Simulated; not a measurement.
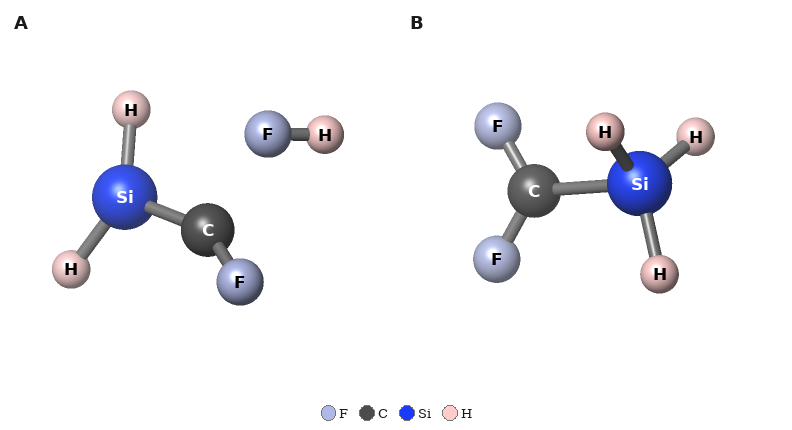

2 stationary structures of one formula. Charge +1, singlet. Geometries: PBE0-D4/def2-TZVP. Electronic energies: RHF-CCSD(T) (frozen core)/def2-TZVPP, without zero-point energy. No frequency run is at hand to confirm each as a minimum. Each is one conformer, not always the lowest.

Rank them by energy, lowest first.

Answer. B is lowest; A lies 55.6 kcal/mol above it (C1).

Of two timed runs behind this (CCSD(T)/def2-TZVPP; inputs of 7 atoms), the shorter took 43 s of wall time and the longer 50 s, on 2 threads of Arm Neoverse V2. The hosts were shared with other jobs. The program was a development build.
